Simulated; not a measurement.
## Single-point calculation of CmC

System: CmC (F-43m, 4 atoms in the cell).
Method: DFT PBE+U, scalar-relativistic, plane waves, PAW, Ueff = 4 eV on Cm f, spin-polarised.

The structure was built on a prototype by a generator; it need not be a known phase. It belongs to a series of runs on one base structure; here: coarse mesh, to find the state of the open shells. Figures and captions count atoms from 1; the log counts them from 0 in places.

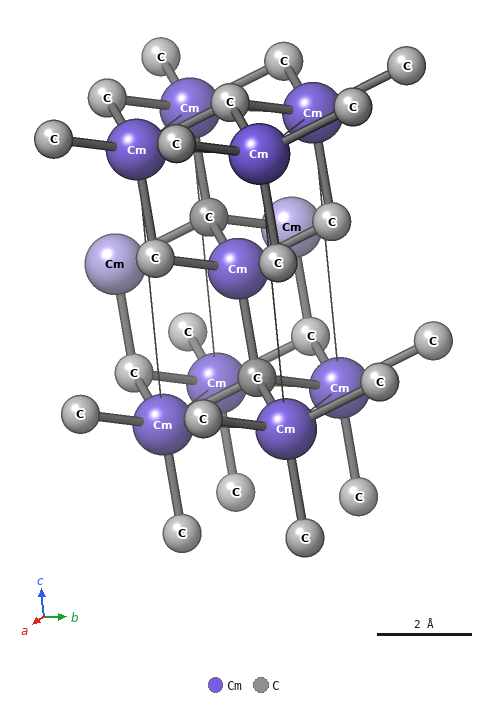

*The structure (ball-and-stick view of the reduced cell, seen slightly off an axis; neighbours outside the cell are drawn fainter).*

Near neighbours in the crystal (not all of them lie inside the picture): Cm has 4 C at 2.40 Å; C has 4 Cm at 2.40 Å.

**Key numbers**

```json
{"quantity": "outcome", "value": "converged"}
{"quantity": "space group (tolerance 0.01 Å)", "value": "F-43m (216)"}
{"quantity": "electrons treated", "value": "44"}
{"quantity": "free energy", "value": "−32887.5556 eV"}
{"quantity": "Fermi energy", "value": "10.956 eV"}
{"quantity": "gap on the k-point mesh", "value": "none (metallic)"}
{"quantity": "net moment of the cell", "value": "0.00 μB"}
{"quantity": "integrated absolute moment", "value": "14.71 μB"}
{"quantity": "pressure", "value": "0.68 GPa"}
{"quantity": "largest force (length of the vector)", "value": "0.104 eV/Å"}
{"quantity": "hardware", "value": "2 threads of an Arm (aarch64) CPU, shared host"}
{"quantity": "wall time", "value": "4 s (CPU time 7.5 s)"}
{"quantity": "peak memory", "value": "0.42 GiB"}
```

**Notes**

The k-point mesh is coarse (a preliminary or cheap run), so energies and forces are approximate. The electronic state found may not be the lowest one. DFT+U on an f shell has many self-consistent states, and spin–orbit coupling is left out here.

**Input file**
```yaml
crystal:
  lattice:
    - [0.0, 2.766032404, 2.766032404]
    - [2.766032404, 0.0, 2.766032404]
    - [5.532064808, 5.532064808, 0.0]
  atoms:
    - { symbol: Cm, position: [0.0, 0.0, 0.0], spin: 6.0 }
    - { symbol: C, position: [0.25, 0.25, 0.125] }
    - { symbol: Cm, position: [0.0, 0.0, 0.5], spin: -6.0 }
    - { symbol: C, position: [0.25, 0.25, 0.625] }
basis:
  ecutwfc: 420
  ecutrho_ratio: 4
kpoints:
  mp_grid: { grid: [4, 4, 4] }
hamiltonian:
  xc: pbe
  hubbard: { sites: [{ species: Cm, l: f, u_eff: 4.0 }] }
scf:
  occupations: { method: gaussian, width: 0.05 }
output:
  forces: true
  stress: true
  eigenvalues: true
  populations: true
  hubbard: { sites: [{ species: Cm, l: f }] }
  write_density: true
  write_potential: true
  elf: true
  volumetric_format: npy
magnetization:
  spin_polarized: true
```

Launched with:
```bash
dft run input.yaml --threads 2 --pin off --max-ram 3072MiB --backend cpu --events-out ev --progress --plain --runs-dir out
```

**Output**
```
Warning: where an SCF of this run starts from atoms to list the orders of its open shells, Cm (site 0, from 0) starts with 6.90 μB on its 5f shell, in the place of the 6.00 μB that the deck gives it: an open f shell starts with all that it can hold by Hund's first rule. To start from spheres of the given moment, type scf.initial_density.shell_occupations: []
Warning: where an SCF of this run starts from atoms to list the orders of its open shells, Cm (site 2, from 0) starts with -6.90 μB on its 5f shell, in the place of the -6.00 μB that the deck gives it: an open f shell starts with all that it can hold by Hund's first rule. To start from spheres of the given moment, type scf.initial_density.shell_occupations: []
Cm: projections on atomic orbitals take those of the free atom [Xe 4f14 5d10] 5f7 6s2 6p6 6d1 7s2, of charge +0.00 (hamiltonian.pseudopotentials.projection_atoms); the dataset's partial waves leave at most 1.5e-4 of an orbital's norm unspanned inside its sphere
C: projections on atomic orbitals take those of the free atom [He] 2s2 2p2, of charge +0.00 (hamiltonian.pseudopotentials.projection_atoms); the dataset's partial waves leave at most 3.7e-9 of an orbital's norm unspanned inside its sphere
Engine: dft, aarch64-unknown-linux-gnu
Pseudopotentials: kind: paw
Pseudopotential: Cm, paw, valence charge 18, recommended cutoff 420 eV (normal), Cm.paw
Pseudopotential: C, paw, valence charge 4, recommended cutoff 420 eV (normal), C.paw
Functional definition: PBE
  parameter kappa = 0.804
  parameter beta = 0.06672455060314922
  exchange = pbe_x(kappa = kappa, mu = beta*pi^2/3)
  correlation = pbe_c(beta = beta)
Crystal: 4 atoms, lattice volume = 84.651 Å³
Basis set: ecut = 420 eV, 1701 PW (Γ), exchange–correlation on 54×54×108 points (8 copies of the dense FFT grid, shifted against one another)
Bands: 34, of which v1, the nominal top of the filled ones, is band 22 counted from 1 (21 counted from 0)
Symmetry: 6 space group operations
Space group: R3m (ITA 160), of the structure as read, at distance tolerance 4.4e-5 Å
Magnetic group: BNS 160.68 (UNI 1298), of the structure as read, at distance tolerance 4.4e-5 Å
k-points: 13 of 64 (time reversal used)
Non-local potential: Cm, projectors of the file, l = 0: 3, l = 1: 2, l = 2: 2, l = 3: 3
Non-local potential: C, projectors of the file, l = 0: 2, l = 1: 2, l = 2: 1
PAW form: soft (Blöchl's): semilocal exchange-correlation on the pseudo side does not see the compensation charge
PAW one-centre angular grid: Cm, 590 points (default); XC on 64 Gauss nodes
PAW one-centre angular grid: C, 110 points (default); XC on 64 Gauss nodes
Initial density: superposition of atomic densities (chi_scale 0.1, normalization cell, long waves kept (reshape's long-wave potential 0.00 eV rms))
Starting moments: Σ|m| = 12 μB on 2 of 4 sites
Starting magnetic order: antiferromagnet; a translation exchanges its spin sublattices: spin-degenerate at every k-point
Initial wavefunctions: pseudopotential atomic-orbital guess
Functional: x = pbe(κ = 0.804, μ = 0.2195149727645171), c = pbe(β = 0.06672455060314922)
SCF iter   1: F=—  HF=-32888.443859 eV  |F-HF|=—  |Δ(HF+E_count)|=         —  Δρ=3.15e-2 (↑3.15e-2 ↓3.15e-2)  dr2=5.49e0  dr2_m=4.39e-2  M=0.000 μB ∫|m|=14.194 μB  β_m=0.30  ethr=3.10e-3  ⟨swp⟩=4.2  Hψ=1432  notcnv=0  defer=2
Mixer restart at iter 1: flushing history
preconditioner: auto → Kerker (q_TF=auto, 2.446 Å⁻¹)  [metal: Δε(μ)=0.008 eV  Ē_g=11.792 eV  σ=0.050 eV  W_gap=0.09  n_scr=22 (ndim 8)  ℏωp=25.5 eV  f_vac=0.000  D(μ)=12.63/eV (n_scr^D=220)]
spin=Collinear: Kerker preconditioning applied to the charge; magnetization (m = ρ↑ − ρ↓) channel mixes plain (no charge-response kernel on spin).
SCF iter   2: F=—  HF=-32887.841221 eV  |F-HF|=—  |Δ(HF+E_count)|=   6.03e-1  Δρ=1.99e-2 (↑1.99e-2 ↓1.99e-2)  dr2=2.11e0  dr2_m=3.16e-2  M=0.000 μB ∫|m|=14.298 μB  β_m=0.54  ethr=3.10e-3  ⟨swp⟩=2.0  Hψ=748  notcnv=0  defer=61
SCF iter   3: F=—  HF=-32887.546600 eV  |F-HF|=—  |Δ(HF+E_count)|=   2.95e-1  Δρ=6.67e-3 (↑6.67e-3 ↓6.67e-3)  dr2=1.47e-1  dr2_m=4.43e-3  M=0.000 μB ∫|m|=14.500 μB  β_m=0.75  ethr=3.10e-3  ⟨swp⟩=2.0  Hψ=703  notcnv=0  defer=61
SCF iter   4: F=—  HF=-32887.549828 eV  |F-HF|=—  |Δ(HF+E_count)|=         —  Δρ=1.98e-3 (↑1.98e-3 ↓1.98e-3)  dr2=1.54e-2  dr2_m=8.68e-4  M=0.000 μB ∫|m|=14.620 μB  β_m=0.75  ethr=3.34e-4  ⟨swp⟩=2.1  Hψ=638  notcnv=0  defer=60
Mixer restart at iter 4: flushing history
SCF iter   5: F=—  HF=-32887.552458 eV  |F-HF|=—  |Δ(HF+E_count)|=   2.63e-3  Δρ=1.27e-3 (↑1.27e-3 ↓1.27e-3)  dr2=5.76e-3  dr2_m=4.74e-4  M=0.000 μB ∫|m|=14.642 μB  β_m=0.88  ethr=3.49e-5  ⟨swp⟩=2.8  Hψ=765  notcnv=0  defer=60
SCF iter   6: F=—  HF=-32887.555009 eV  |F-HF|=—  |Δ(HF+E_count)|=   2.55e-3  Δρ=6.39e-4 (↑6.39e-4 ↓6.39e-4)  dr2=1.10e-3  dr2_m=1.47e-4  M=0.000 μB ∫|m|=14.676 μB  β_m=0.85  ethr=1.31e-5  ⟨swp⟩=2.0  Hψ=720  notcnv=0  defer=60
SCF iter   7: F=—  HF=-32887.555523 eV  |F-HF|=—  |Δ(HF+E_count)|=   5.14e-4  Δρ=2.37e-4 (↑2.37e-4 ↓2.37e-4)  dr2=4.03e-5  dr2_m=3.29e-5  M=0.000 μB ∫|m|=14.698 μB  β_m=0.92  ethr=2.50e-6  ⟨swp⟩=2.0  Hψ=776  notcnv=0  defer=60
SCF iter   8: F=—  HF=-32887.555601 eV  |F-HF|=—  |Δ(HF+E_count)|=   7.87e-5  Δρ=1.22e-4 (↑1.22e-4 ↓1.22e-4)  dr2=5.35e-6  dr2_m=1.08e-5  M=0.000 μB ∫|m|=14.705 μB  β_m=0.96  ethr=9.17e-8  ⟨swp⟩=2.0  Hψ=667  notcnv=0  defer=60
SCF iter   9: F=—  HF=-32887.555624 eV  |F-HF|=—  |Δ(HF+E_count)|=   2.25e-5  Δρ=8.01e-5 (↑8.01e-5 ↓8.01e-5)  dr2=1.26e-6  dr2_m=4.65e-6  M=0.000 μB ∫|m|=14.708 μB  β_m=0.98  ethr=1.22e-8  ⟨swp⟩=2.0  Hψ=646  notcnv=0  defer=60
SCF iter  10: F=—  HF=-32887.555638 eV  |F-HF|=—  |Δ(HF+E_count)|=   1.44e-5  Δρ=2.57e-5 (↑2.57e-5 ↓2.57e-5)  dr2=6.42e-7  dr2_m=3.32e-7  M=0.000 μB ∫|m|=14.713 μB  β_m=0.99  ethr=2.86e-9  ⟨swp⟩=3.1  Hψ=866  notcnv=0  defer=60
SCF iter  11: F=-32887.555639 eV  HF=-32887.555639 eV  |F-HF|=7.43e-8  |Δ(HF+E_count)|=   7.38e-7  Δρ=6.88e-6 (↑6.88e-6 ↓6.88e-6)  dr2=9.55e-8  dr2_m=1.85e-8  M=0.000 μB ∫|m|=14.714 μB  ethr=2.27e-10  ⟨swp⟩=12.8  Hψ=3144  notcnv=0
SCF 1 converged in 11 iterations: F = -32887.555639 eV  dr2 = 9.55e-8
  greatest PAW one-centre occupation: 0.995 electrons in one spin orbital (limit 2), on the Cm atom at site 2 (counted from 0), in its partial waves of l = 0
```

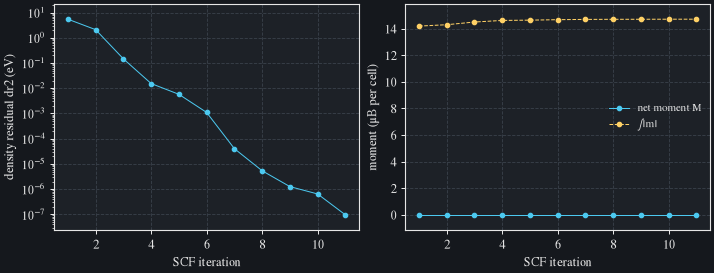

*Convergence of the self-consistent field: density residual dr2 and magnetic moment against the SCF iteration.*

The residual falls at every step. The net moment stays at 0.0 μB per cell.

```
SCF converged after 11 iterations
Magnetization: 0.0000 μB (22.0000 up, 22.0000 down)
Absolute magnetization: 14.7142 μB (∫|ρ↑−ρ↓|, with the PAW one-centre terms)
Spin contamination: 7.2099 ħ² per cell (⟨S²⟩ above its minimum at these occupations)
Per-site moments (μB) at R_I (Å): [(6.41892640229655, 0.9881249109414135), (-0.18533211652845358, 0.9881249109414135), (-6.418926402296552, 0.9881249109414133), (0.18533211652845402, 0.9881249109414133)]
Free energy (F): -32887.555639 eV
Harris-Foulkes:  -32887.555639 eV  (|F-HF|=7.43e-8)
Internal energy: -32887.542945 eV  (E = F + TS)
E sigma→0 (E₀):  -32887.549292 eV
Entropy (-TS):   -0.012694 eV (-3.174 meV/atom)
Fermi energy:    10.955823 eV
--- Per-component energies (eV) ---
  E_band       = -36.432696
  E_kinetic    = 887.169549
  E_local      = -4101.896485  (includes V_loc(G=0)·N_el)
  E_nonlocal   = 1605.245205
  E_hartree    = 1528.850089
  E_xc         = -449.162360
  E_vxc        = -504.587840  (∫ρ·V_xc dr)
  E_hubbard    = 0.657147  (on-site DFT+U / exact-exchange correction)
  E_vhub       = -26.808738  (the Hubbard potential's part of the band-sum identity)
  E_paw        = -28000.216819  (= ΣΔE_a)
  E_vpaw       = -953.261904  (= ΣTr[D̂ρ^β])
  E_aug_tail   = 0.000013  (compensation charges beyond the density's cutoff)
  E_ewald      = -4358.189282
  E_smearing   = -0.012694  (= −TS)
  E_closure    = 0.000000  (closes the sum)
  Σ components = -32887.555639   (vs F -32887.555639, Δ=0.00e0)
--- Forces (eV/Å), atoms counted from 1 ---
  atom   1  Cm     0.06016983     0.06016983    -0.06016983
  atom   2  C     -0.06017347    -0.06017347     0.06017347
  atom   3  Cm     0.06016983     0.06016983    -0.06016983
  atom   4  C     -0.06017347    -0.06017347     0.06017347
  max |Σ_I F_I| component: 7.28e-6 eV/Å
--- Stress (GPa, compression-positive) ---
        0.677140      -0.151635       0.151635
       -0.151635       0.677140       0.151635
        0.151635       0.151635       0.677140
  P = ⅓ Tr σ = 0.6771 GPa (6.771 kbar)
--- Band table (eV; the first three rows and the last of 26) ---
  k-point 0 ↑: bands = ["-39.5325", "-35.7325", "-9.6657", "-9.3235", "-9.3235", "-6.8864", "-6.5635", "-6.5635", "1.5312", "2.8763", "7.0922", "7.0923", "7.0923", "7.2402", "7.3133", "7.3133", "7.4496", "9.6188", "9.7465", "9.7465", "9.9757", "10.3003", "10.3003", "13.0576", "14.7402", "15.0159", "15.0159", "15.1707", "15.1707", "15.3610", "15.3803", "15.9837", "15.9837", "16.6114"]
  k-point 1 ↑: bands = ["-39.5325", "-35.7325", "-9.6488", "-9.3233", "-9.3233", "-6.9274", "-6.5641", "-6.5641", "1.7683", "2.7258", "7.0707", "7.0908", "7.0908", "7.2886", "7.3041", "7.3041", "7.4496", "9.3359", "9.6750", "9.8628", "9.8628", "10.2619", "10.2619", "13.4496", "14.8029", "14.9060", "14.9060", "15.2124", "15.2124", "15.3803", "15.5903", "15.8782", "15.8782", "16.7682"]
  k-point 2 ↑: bands = ["-39.5324", "-35.7325", "-9.6317", "-9.3231", "-9.3231", "-6.9685", "-6.5648", "-6.5648", "2.2760", "2.3047", "7.0583", "7.0893", "7.0893", "7.2952", "7.2952", "7.3310", "7.4497", "9.0864", "9.4077", "10.0650", "10.0650", "10.1390", "10.1390", "13.8005", "14.7831", "14.7831", "14.8975", "15.2672", "15.2672", "15.3803", "15.8013", "15.8157", "15.8157", "16.3469"]
  k-point 12 ↓: bands = ["-39.5219", "-35.7180", "-9.7380", "-9.5644", "-9.5253", "-7.1576", "-6.8357", "-6.8240", "3.0077", "3.5037", "6.9969", "7.1028", "7.2398", "7.2602", "7.2811", "7.3122", "7.4252", "9.5593", "9.7013", "9.9502", "10.1425", "10.6669", "11.7567", "13.1026", "14.3107", "14.7900", "14.9165", "15.0333", "15.1142", "15.3697", "15.4459", "15.6419", "15.9226", "16.1299"]
Occupation matrices written to [file]
--- Löwdin populations: 4 sites ---
  site symbol       q [e]    m [muB]
     0     Cm     17.5561     7.1989
     1      C      4.4194    -0.2402
     2     Cm     17.5561    -7.1989
     3      C      4.4194     0.2402
  spilling = 0.001115 (of n_electrons = 44.000000)
--- Occupation matrices: 2 shells (run DFT+U table (all-electron-ortho-atomic); ε = 1.33e-3) ---
  Cm0 f_5F: site group Td (-43m); on the run's cell C3v (3m)
  Cm0 f_5F up     Tr n = 6.9321  λ = 0.981 0.988 0.988 0.991 0.995 0.995 0.995  [xyz 1.00 (A1 1.00) A1(1.00)/A1(1.00) | 2× z(x2-y2) 0.33 (T1 1.00) T1(1.00)/E(1.00) | z(x2-y2) 0.33 (T1 1.00) T1(1.00)/A2(1.00) | 3× z3 0.33 (T2 1.00) T2(1.00)/E(0.67)]
  Cm0 f_5F dn     Tr n = 0.0986  λ = 0.011 0.012 0.012 0.015 0.016 0.016 0.017  [z3 0.32 (T2 0.97) T2(0.97)/A1(1.00) | 2× z3 0.33 (T2 1.00) T2(1.00)/E(1.00) | 4× z(x2-y2) 0.25 (T1 0.75) T1(0.75)/E(0.50)]
  Cm2 f_5F: site group Td (-43m); on the run's cell C3v (3m)
  Cm2 f_5F up     Tr n = 0.0986  λ = 0.011 0.012 0.012 0.015 0.016 0.016 0.017  [z3 0.32 (T2 0.97) T2(0.97)/A1(1.00) | 2× z3 0.33 (T2 1.00) T2(1.00)/E(1.00) | 4× z(x2-y2) 0.25 (T1 0.75) T1(0.75)/E(0.50)]
  Cm2 f_5F dn     Tr n = 6.9321  λ = 0.981 0.988 0.988 0.991 0.995 0.995 0.995  [xyz 1.00 (A1 1.00) A1(1.00)/A1(1.00) | 2× z(x2-y2) 0.33 (T1 1.00) T1(1.00)/E(1.00) | z(x2-y2) 0.33 (T1 1.00) T1(1.00)/A2(1.00) | 3× z3 0.33 (T2 1.00) T2(1.00)/E(0.67)]
  Tr n, λ and their labels are of the run-group-symmetrised matrices; stabiliser: 12 of 24 elements of G0×{1,Θ} (closed), max defect 6.0e-15 at τ = 2.8e-4
```

**File populations.tsv**
```
# site	symbol	l	j	q_up	q_dn
# orbitals = lowdin
# n_electrons = 44.000000
# spilling = 0.001115
# projection_atom_Cm: [Xe 4f14 5d10] 5f7 6s2 6p6 6d1 7s2
# projection_atom_C: [He] 2s2 2p2
0	Cm	0_6S	-	0.973281	0.976604
0	Cm	0_7S	-	0.262185	0.211599
0	Cm	1_6P	-	2.956767	2.940761
0	Cm	2_6D	-	1.248847	0.945813
0	Cm	3_5F	-	6.936435	0.103804
1	C	0_2S	-	0.661864	0.676417
1	C	1_2P	-	1.427731	1.653369
2	Cm	0_6S	-	0.976604	0.973281
2	Cm	0_7S	-	0.211599	0.262185
2	Cm	1_6P	-	2.940761	2.956767
2	Cm	2_6D	-	0.945813	1.248847
2	Cm	3_5F	-	0.103804	6.936435
3	C	0_2S	-	0.676417	0.661864
3	C	1_2P	-	1.653369	1.427731
```

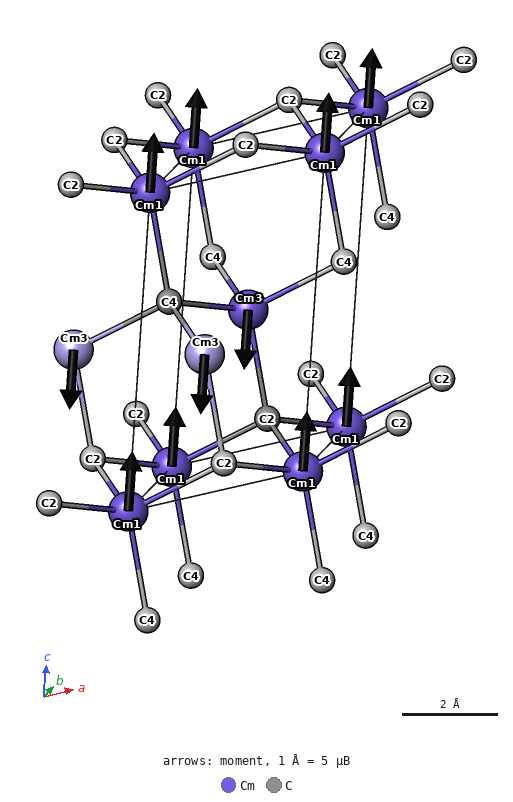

*Magnetic moments of the sites as black arrows (ball-and-stick view of the reduced cell, seen slightly off an axis; neighbours outside the cell are drawn fainter; atoms are numbered from 1 in the order of the input); small moments hardly show. The run is collinear, so the axis drawn is arbitrary.*

Site moments: Cm3 (−6.42 μB); Cm1 (6.42 μB); C4 (0.19 μB); C2 (−0.19 μB). They are counted near the atoms and needn't add up to the moment of the cell.

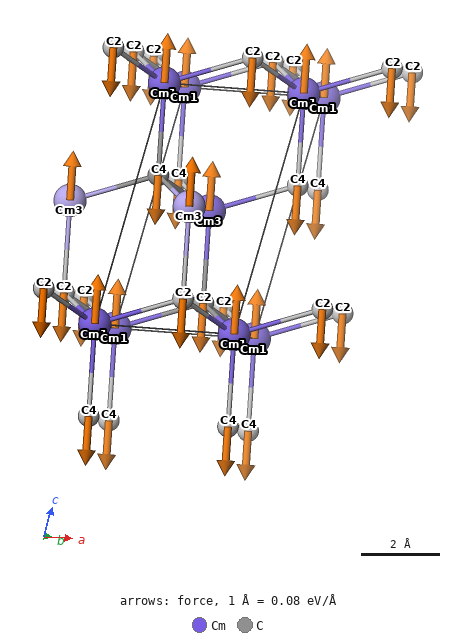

*Forces on the atoms as orange arrows (ball-and-stick view of the reduced cell, seen at an oblique angle; neighbours outside the cell are drawn fainter; atoms are numbered from 1 in the order of the input).*

The largest act on C2, C4 (0.10 eV/Å); Cm1, Cm3 (0.10 eV/Å). 
